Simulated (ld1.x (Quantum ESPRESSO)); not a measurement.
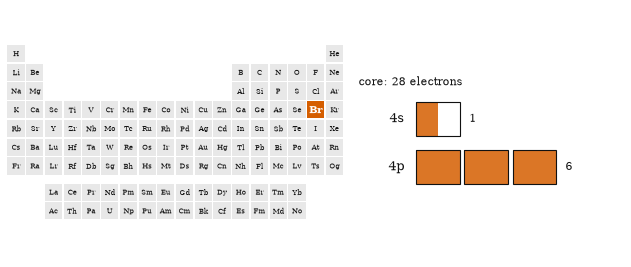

Left, the place of bromine in the periodic table; right, the valence shells of the reference configuration: a box for each of the 2l + 1 orbitals, shaded by the share of the shell that is filled, with the electron count at the right.

## Br: pseudopotential generation (part 1 of 2)

- system: bromine (Br, Z = 35), core [Ar] 3d10, reference valence 4s1 4p6, valence charge 7.
- method: PAW potential, PBE, scalar-relativistic, made with ld1.x (Quantum ESPRESSO) 7.5

**Input**
```
 &input
   title='Br', zed=35., rel=1, dft='PBE', iswitch=3,
   config='[Ar] 3d10 4s1 4p6 4d-2',
   nld=3, rlderiv=2.25, eminld=-4.0, emaxld=5.0, deld=0.02
 /
 &inputp
   pseudotype=3, lpaw=.true., tm=.true., lloc=-1, rcloc=1.30,
   nlcc=.true., rcore=1.25,
   which_augfun='PSQ', rmatch_augfun=1.20,
   file_pseudopw='Br.UPF', file_wfcaegen='ae.wfc', file_wfcncgen='nc.wfc', file_beta='beta', file_chi='chi', file_wfcusgen='us.wfc'
 /
6
4S  1  0   1.00   0.00  1.60  1.70  0.0
4S  1  0   0.00  -0.80  1.60  1.70  0.0
4P  2  1   6.00   0.00  1.75  2.05  0.0
4P  2  1   0.00   2.25  1.75  2.05  0.0
4D  3  2  -2.00  -0.10  1.05  1.40  0.0
4D  3  2  -2.00   1.70  1.05  1.40  0.0
 &test
   configts(1)='4s1 4p6'
 /
```

**Input of the test run**
```
 &input
   title='Br', zed=35., rel=1, dft='PBE', iswitch=2,
   config='[Ar] 3d10 4s1 4p6 4d-2'
 /
 &test
   file_pseudo='Br.UPF', nconf=8,
   configts(1)='4s1 4p6',
   configts(2)='4s2 4p5',
   configts(3)='4s2 4p4',
   configts(4)='4s2 4p3',
   configts(5)='4s2 4p4.5',
   configts(6)='4s2 4p1',
   configts(7)='4s1 4p5',
   configts(8)='4s2 4p2'
 /
```

Hardware: 1 CPU thread, shared host.

Launched with:
```bash
ld1.x < Br.in > Br.out
```

**Output**
```
     Program LD1 v.7.5
     --------------------------- All-electron run ----------------------------

     Br
     scalar relativistic calculation

     atomic number is 35.00
     dft =PBE   lsd =0 sic =0 latt =0  beta=0.20 tr2=1.0E-14
     Exchange-correlation= PBE
                           (   1   4   3   4   0   0   0)
     mesh =1213 r(mesh) =  98.95369 a.u. xmin = -7.00 dx = 0.01250
     1 Ry =  13.60569312 eV, c = 137.03599908

     n l     nl                  e(Ry)          e(Ha)          e(eV)
     1 0     1S 1( 2.00)      -978.9825      -489.4913    -13319.7357
     2 0     2S 1( 2.00)      -127.4960       -63.7480     -1734.6712
     2 1     2P 1( 6.00)      -112.4618       -56.2309     -1530.1209
     3 0     3S 1( 2.00)       -17.6147        -8.8074      -239.6605
     3 1     3P 1( 6.00)       -12.8673        -6.4337      -175.0689
     3 2     3D 1(10.00)        -5.0174        -2.5087       -68.2652
     4 0     4S 1( 1.00)        -1.5380        -0.7690       -20.9252
     4 1     4P 1( 6.00)        -0.6217        -0.3108        -8.4584

     final scf error:  8.4E-15 reached in  36 iterations

     Etot =   -5211.920279 Ry,   -2605.960139 Ha,  -70911.787892 eV

     Ekin =    5324.644509 Ry,    2662.322254 Ha,   72445.479172 eV
     Encl =  -12564.315954 Ry,   -6282.157977 Ha, -170946.227175 eV
     Eh   =    2211.819208 Ry,    1105.909604 Ha,   30093.333382 eV
     Exc  =    -184.068040 Ry,     -92.034020 Ha,   -2504.373272 eV

     normalization and overlap integrals

     s(1S/1S) =  1.000000  <r> =   0.0427  <r2> =    0.0025  r(max) =   0.0279
     s(2S/2S) =  1.000000  <r> =   0.1895  <r2> =    0.0424  r(max) =   0.1584
     s(2P/2P) =  1.000000  <r> =   0.1654  <r2> =    0.0335  r(max) =   0.1280
     s(3S/3S) =  1.000000  <r> =   0.5513  <r2> =    0.3497  r(max) =   0.4817
     s(3P/3P) =  1.000000  <r> =   0.5639  <r2> =    0.3725  r(max) =   0.4817
     s(3D/3D) =  1.000000  <r> =   0.5896  <r2> =    0.4312  r(max) =   0.4305
     s(4S/4S) =  1.000000  <r> =   1.6619  <r2> =    3.1679  r(max) =   1.4115
     s(4P/4P) =  1.000000  <r> =   2.0696  <r2> =    5.0426  r(max) =   1.6606

     ------------------------ End of All-electron run ------------------------

     --------------------- Generating PAW atomic setup --------------------

      Generating local potential from pseudized AE potential:
      Matching radius rcloc =   1.3000

      Local pseudo, rcloc= 1.310 Estimated cut-off energy=    14.24 Ry

      Computing core charge for nlcc:

       r > 1.26 : true rho core
       r < 1.26 : rho core = a sin(br)/r    a=   3.43  b=   2.18

      Integrated core pseudo-charge :   2.47
      Wfc-us  4S rcutus= 1.681  Estimated cut-off energy=    16.73 Ry
      Wfc-us  4S rcutus= 1.681  Estimated cut-off energy=    18.28 Ry
      Wfc-us  4P rcutus= 2.054  Estimated cut-off energy=    18.45 Ry
      Wfc-us  4P rcutus= 2.054  Estimated cut-off energy=    31.73 Ry
      Wfc-us  4D rcutus= 1.411  Estimated cut-off energy=    50.93 Ry
      Wfc-us  4D rcutus= 1.411  Estimated cut-off energy=    52.94 Ry

     Required augmentation: PSQ   radius:    1.200000

     Q pseudized with Bessel functions
     Expected ecutrho=     279.0702 due to l1=  2   l2=  2

     Estimated PAW energy = -203.372870 Ryd

     The PAW screened D coefficients
     4.23922     3.02075     0.00000     0.00000     0.00000     0.00000
     3.02075     2.15450     0.00000     0.00000     0.00000     0.00000
     0.00000     0.00000     1.10875     1.17533     0.00000     0.00000
     0.00000     0.00000     1.17533     1.25613     0.00000     0.00000
     0.00000     0.00000     0.00000     0.00000     0.36904     0.46512
     0.00000     0.00000     0.00000     0.00000     0.46512     0.53196

     The PAW descreened D coefficients (US)
     1.55447     1.07502     0.00000     0.00000     0.00000     0.00000
     1.07502     0.74409     0.00000     0.00000     0.00000     0.00000
     0.00000     0.00000     0.63081     0.50582     0.00000     0.00000
     0.00000     0.00000     0.50582     0.34071     0.00000     0.00000
     0.00000     0.00000     0.00000     0.00000     2.22328     2.02391
     0.00000     0.00000     0.00000     0.00000     2.02391     1.83298

     ------------------- End of pseudopotential generation -------------------

     --------------------------- All-electron run ----------------------------

     Br
     scalar relativistic calculation

     atomic number is 35.00
     dft = SLA  PW   PBX  PBC   lsd =0 sic =0 latt =0  beta=0.20 tr2=1.0E-14
     Exchange-correlation=  SLA  PW   PBX  PBC
                           (   1   4   3   4   0   0   0)
     mesh =1213 r(mesh) =  98.95369 a.u. xmin = -7.00 dx = 0.01250
     1 Ry =  13.60569312 eV, c = 137.03599908

     n l     nl                  e(Ry)          e(Ha)          e(eV)
     1 0     1S 1( 2.00)      -978.9825      -489.4913    -13319.7357
     2 0     2S 1( 2.00)      -127.4960       -63.7480     -1734.6712
     2 1     2P 1( 6.00)      -112.4618       -56.2309     -1530.1209
     3 0     3S 1( 2.00)       -17.6147        -8.8074      -239.6605
     3 1     3P 1( 6.00)       -12.8673        -6.4337      -175.0689
     3 2     3D 1(10.00)        -5.0174        -2.5087       -68.2652
     4 0     4S 1( 1.00)        -1.5380        -0.7690       -20.9252
     4 1     4P 1( 6.00)        -0.6217        -0.3108        -8.4584

     final scf error:  8.4E-15 reached in  36 iterations

     Etot =   -5211.920279 Ry,   -2605.960139 Ha,  -70911.787892 eV

     Ekin =    5324.644509 Ry,    2662.322254 Ha,   72445.479172 eV
     Encl =  -12564.315954 Ry,   -6282.157977 Ha, -170946.227175 eV
     Eh   =    2211.819208 Ry,    1105.909604 Ha,   30093.333382 eV
     Exc  =    -184.068040 Ry,     -92.034020 Ha,   -2504.373272 eV

     normalization and overlap integrals

     s(1S/1S) =  1.000000  <r> =   0.0427  <r2> =    0.0025  r(max) =   0.0279
     s(2S/2S) =  1.000000  <r> =   0.1895  <r2> =    0.0424  r(max) =   0.1584
     s(2P/2P) =  1.000000  <r> =   0.1654  <r2> =    0.0335  r(max) =   0.1280
     s(3S/3S) =  1.000000  <r> =   0.5513  <r2> =    0.3497  r(max) =   0.4817
     s(3P/3P) =  1.000000  <r> =   0.5639  <r2> =    0.3725  r(max) =   0.4817
     s(3D/3D) =  1.000000  <r> =   0.5896  <r2> =    0.4312  r(max) =   0.4305
     s(4S/4S) =  1.000000  <r> =   1.6619  <r2> =    3.1679  r(max) =   1.4115
     s(4P/4P) =  1.000000  <r> =   2.0696  <r2> =    5.0426  r(max) =   1.6606

     ------------------------ End of All-electron run ------------------------

     Computing logarithmic derivative in   2.25561
     Computing logarithmic derivative in   2.25561
     Computing the partial wave expansion
     R is outside the sphere for l=    0 j= 0.00
     R is outside the sphere for l=    0 j= 0.00
     R is outside the sphere for l=    1 j= 0.00
     R is outside the sphere for l=    1 j= 0.00
     R is outside the sphere for l=    2 j= 0.00
     R is outside the sphere for l=    2 j= 0.00

     ---------------------- Testing the pseudopotential ----------------------

     Br
     scalar relativistic calculation

     atomic number is 35.00   valence charge is  7.00
     dft = SLA  PW   PBX  PBC   lsd =0 sic =0 latt =0  beta=0.20 tr2=1.0E-14
     mesh =1213 r(mesh) =  98.95369 xmin = -7.00 dx = 0.01250

     n l     nl             e AE (Ry)        e PS (Ry)    De AE-PS (Ry)
     1 0     4S   1( 1.00)       -1.53798       -1.53798        0.00001
     2 1     4P   1( 6.00)       -0.62168       -0.62168        0.00000

     eps = 3.9E-15  iter =  3

     Etot =   -5211.920279 Ry,   -2605.960139 Ha,  -70911.787892 eV
     Etotps =  -203.372889 Ry,    -101.686445 Ha,   -2767.029120 eV

     Ekin =      42.927278 Ry,      21.463639 Ha,     584.055375 eV
     Encl =     -84.338193 Ry,     -42.169097 Ha,   -1147.479579 eV
     Ehrt =      22.106062 Ry,      11.053031 Ha,     300.768296 eV
     Ecxc =    -184.068036 Ry,     -92.034018 Ha,   -2504.373213 eV
     (Ecc =      -2.642269 Ry,      -1.321135 Ha,     -35.949908 eV)

     ---------------------- End of pseudopotential test ----------------------
```

**Output of the test run (extracts)**
```
     ---------------------- Testing the pseudopotential ----------------------

     Br
     scalar relativistic calculation

     atomic number is 35.00   valence charge is  7.00
     dft =SLA  PW   PBX  PBC   lsd =0 sic =0 latt =0  beta=0.20 tr2=1.0E-14
     mesh =1213 r(mesh) =  98.95369 xmin = -7.00 dx = 0.01250

     n l     nl             e AE (Ry)        e PS (Ry)    De AE-PS (Ry)
     1 0     4S   1( 1.00)       -1.53798       -1.53798        0.00001
     2 1     4P   1( 6.00)       -0.62168       -0.62168        0.00000

     eps = 3.9E-15  iter =  3

     Etot =   -5211.920279 Ry,   -2605.960139 Ha,  -70911.787892 eV
     Etotps =  -203.372889 Ry,    -101.686445 Ha,   -2767.029120 eV

     Ekin =      42.927278 Ry,      21.463639 Ha,     584.055375 eV
     Encl =     -84.338193 Ry,     -42.169097 Ha,   -1147.479579 eV
     Ehrt =      22.106062 Ry,      11.053031 Ha,     300.768296 eV
     Ecxc =    -184.068036 Ry,     -92.034018 Ha,   -2504.373213 eV
     (Ecc =      -2.642269 Ry,      -1.321135 Ha,     -35.949908 eV)

     ---------------------- End of pseudopotential test ----------------------

     ---------------------- Testing the pseudopotential ----------------------

     Br
     scalar relativistic calculation

     atomic number is 35.00   valence charge is  7.00
     dft =SLA  PW   PBX  PBC   lsd =0 sic =0 latt =0  beta=0.20 tr2=1.0E-14
     mesh =1213 r(mesh) =  98.95369 xmin = -7.00 dx = 0.01250

     n l     nl             e AE (Ry)        e PS (Ry)    De AE-PS (Ry)
     1 0     4S   1( 2.00)       -1.47984       -1.47909       -0.00075
     2 1     4P   1( 5.00)       -0.57767       -0.57743       -0.00024

     eps = 7.4E-15  iter = 11

     Etot =   -5212.829535 Ry,   -2606.414768 Ha,  -70924.158959 eV
     Etotps =  -204.281961 Ry,    -102.140980 Ha,   -2779.397666 eV
     dEtot_ae =      -0.909257 Ry
     dEtot_ps =      -0.909071 Ry,   Delta E=      -0.000185 Ry

     Ekin =      44.346401 Ry,      22.173200 Ha,     603.363520 eV
     Encl =     -86.860302 Ry,     -43.430151 Ha,   -1181.794620 eV
     Ehrt =      22.442991 Ry,      11.221496 Ha,     305.352449 eV
     Ecxc =    -184.211050 Ry,     -92.105525 Ha,   -2506.319014 eV
     (Ecc =      -2.642269 Ry,      -1.321135 Ha,     -35.949908 eV)

     ---------------------- End of pseudopotential test ----------------------

     ---------------------- Testing the pseudopotential ----------------------

     Br
     scalar relativistic calculation

     atomic number is 35.00   valence charge is  7.00
     dft =SLA  PW   PBX  PBC   lsd =0 sic =0 latt =0  beta=0.20 tr2=1.0E-14
     mesh =1213 r(mesh) =  98.95369 xmin = -7.00 dx = 0.01250

     n l     nl             e AE (Ry)        e PS (Ry)    De AE-PS (Ry)
     1 0     4S   1( 2.00)       -2.23398       -2.23373       -0.00026
     2 1     4P   1( 4.00)       -1.28406       -1.28393       -0.00013

     eps = 7.5E-15  iter = 11

     Etot =   -5211.906836 Ry,   -2605.953418 Ha,  -70911.604995 eV
     Etotps =  -203.359342 Ry,    -101.679671 Ha,   -2766.844807 eV
     dEtot_ae =       0.013443 Ry
     dEtot_ps =       0.013547 Ry,   Delta E=      -0.000104 Ry

     Ekin =      43.058228 Ry,      21.529114 Ha,     585.837033 eV
     Encl =     -80.455058 Ry,     -40.227529 Ha,   -1094.646829 eV
     Ehrt =      17.569041 Ry,       8.784521 Ha,     239.038987 eV
     Ecxc =    -183.531554 Ry,     -91.765777 Ha,   -2497.073998 eV
     (Ecc =      -2.642269 Ry,      -1.321135 Ha,     -35.949908 eV)

     ---------------------- End of pseudopotential test ----------------------

     ---------------------- Testing the pseudopotential ----------------------

     Br
     scalar relativistic calculation

     atomic number is 35.00   valence charge is  7.00
     dft =SLA  PW   PBX  PBC   lsd =0 sic =0 latt =0  beta=0.20 tr2=1.0E-14
     mesh =1213 r(mesh) =  98.95369 xmin = -7.00 dx = 0.01250

     n l     nl             e AE (Ry)        e PS (Ry)    De AE-PS (Ry)
     1 0     4S   1( 2.00)       -3.07502       -3.07672        0.00169
     2 1     4P   1( 3.00)       -2.07453       -2.07562        0.00110

     eps = 8.9E-15  iter = 10

     Etot =   -5210.233974 Ry,   -2605.116987 Ha,  -70888.844544 eV
     Etotps =  -201.685843 Ry,    -100.842921 Ha,   -2744.075681 eV
     dEtot_ae =       1.686305 Ry
     dEtot_ps =       1.687047 Ry,   Delta E=      -0.000742 Ry

     Ekin =      40.603903 Ry,      20.301952 Ha,     552.444251 eV
     Encl =     -72.467363 Ry,     -36.233682 Ha,    -985.968708 eV
     Ehrt =      12.904840 Ry,       6.452420 Ha,     175.579298 eV
     Ecxc =    -182.727223 Ry,     -91.363612 Ha,   -2486.130522 eV
     (Ecc =      -2.642269 Ry,      -1.321135 Ha,     -35.949908 eV)

     ---------------------- End of pseudopotential test ----------------------

     ---------------------- Testing the pseudopotential ----------------------

     Br
     scalar relativistic calculation

     atomic number is 35.00   valence charge is  7.00
     dft =SLA  PW   PBX  PBC   lsd =0 sic =0 latt =0  beta=0.20 tr2=1.0E-14
     mesh =1213 r(mesh) =  98.95369 xmin = -7.00 dx = 0.01250

     n l     nl             e AE (Ry)        e PS (Ry)    De AE-PS (Ry)
     1 0     4S   1( 2.00)       -1.84438       -1.84375       -0.00063
     2 1     4P   1( 4.50)       -0.91887       -0.91859       -0.00027

     eps = 4.6E-15  iter = 10

     Etot =   -5212.456550 Ry,   -2606.228275 Ha,  -70919.084238 eV
     Etotps =  -203.909042 Ry,    -101.954521 Ha,   -2774.323852 eV
     dEtot_ae =      -0.536272 Ry
     dEtot_ps =      -0.536153 Ry,   Delta E=      -0.000119 Ry

     Ekin =      43.836921 Ry,      21.918460 Ha,     596.431692 eV
     Encl =     -83.857866 Ry,     -41.928933 Ha,   -1140.944391 eV
     Ehrt =      20.000935 Ry,      10.000467 Ha,     272.126582 eV
     Ecxc =    -183.889032 Ry,     -91.944516 Ha,   -2501.937735 eV
     (Ecc =      -2.642269 Ry,      -1.321135 Ha,     -35.949908 eV)

     ---------------------- End of pseudopotential test ----------------------
```

(Continued in part 2.) Outcome of the run: generated, with a ghost state.

Time and hardware: the calculation behind this needed 2.3 s of wall time on one thread (processor not recorded).
